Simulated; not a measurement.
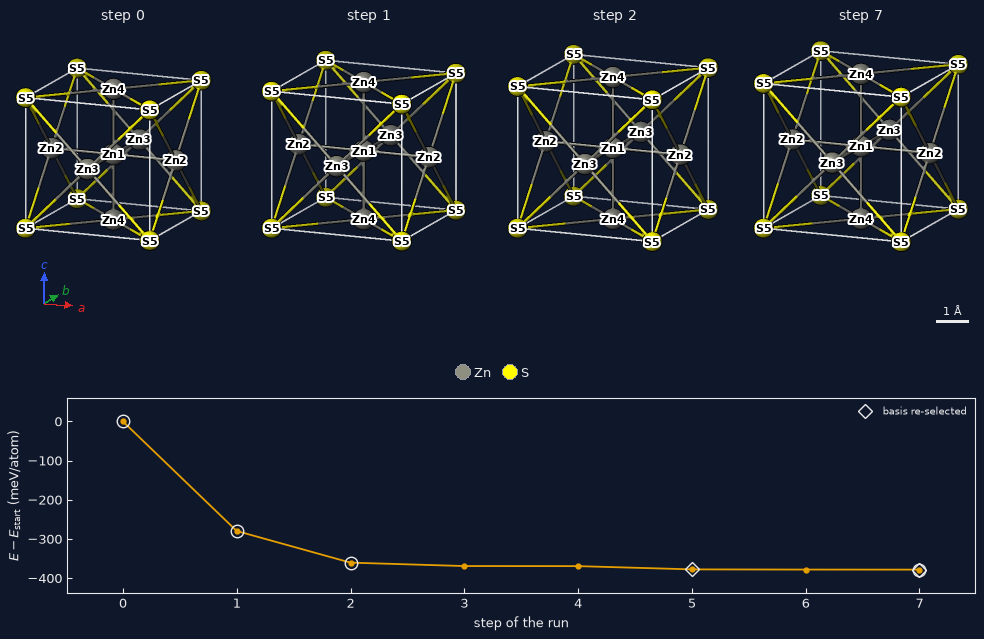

Frames of a relaxation of crystalline Zn₄S (a generated structure, set up in Pm-3m) (coarse preliminary run), marked on the history of the run. The picture is a ball-and-stick view of the cell of the calculation, seen slightly off an axis.

The calculation used DFT PBE, scalar-relativistic, plane waves, PAW.

Input
```yaml
crystal:
  lattice:
    - [4.25018958, 0.0, 0.0]
    - [0.0, 4.25018958, 0.0]
    - [0.0, 0.0, 4.25018958]
  atoms:
    - { symbol: Zn, position: [0.5, 0.5, 0.5] }
    - { symbol: Zn, position: [0.0, 0.5, 0.5] }
    - { symbol: Zn, position: [0.5, 0.0, 0.5] }
    - { symbol: Zn, position: [0.5, 0.5, 0.0] }
    - { symbol: S, position: [0.0, 0.0, 0.0] }
basis:
  ecutwfc: 420
kpoints:
  mp_grid: { grid: [4, 4, 4] }
hamiltonian:
  xc: pbe
scf:
  occupations: { method: gaussian, width: 0.1 }
  lower_state_search: "off"
output:
  forces: true
  stress: true
  eigenvalues: true
relax:
  adjacent_minimum: "off"
  f_tol: 0.04
  max_steps: 70
  cell: { stress_tol: 0.4 }
```

Launched with:
```bash
dft run input.yaml --threads 1 --pin off --max-ram 2560MiB --backend cpu --events-out ev --progress --plain --runs-dir out
```

> What happens along the run?

The atoms keep their places relative to the cell (all moves are under 0.005 Å). Cell: a = b = c 4.250 → 4.709 Å (+10.8 %). Volume +36.0 %. Near-neighbour distances that change, for instance: Zn2–S5 3.005 → 3.330 Å, Zn1–Zn2 2.125 → 2.355 Å. The space group stays Pm-3m (No. 221). Over 5 accepted moves (7 points after the start) the energy falls by 378 meV per atom. All forces vanish by symmetry, so only the cell relaxes. The pressure goes from 28.94 to 0.11 GPa. The SCF was repeated twice at an unchanged geometry on a basis and grid sized afresh for the cell, which shifted the energy by 8.3 meV per atom at most. Cost: 20 s on 1 thread of Intel(R) Xeon(R) Processor @ 2.70GHz, on a shared host, peak memory 0.39 GiB. Energy changes below include the shifts from bases selected anew. From step 0 to 1: volume +15.3 %, energy −280 meV per atom. From step 1 to 2: volume +10.8 %, energy −80.7 meV per atom. From step 2 to 7: volume +6.5 %, energy −17.8 meV per atom.
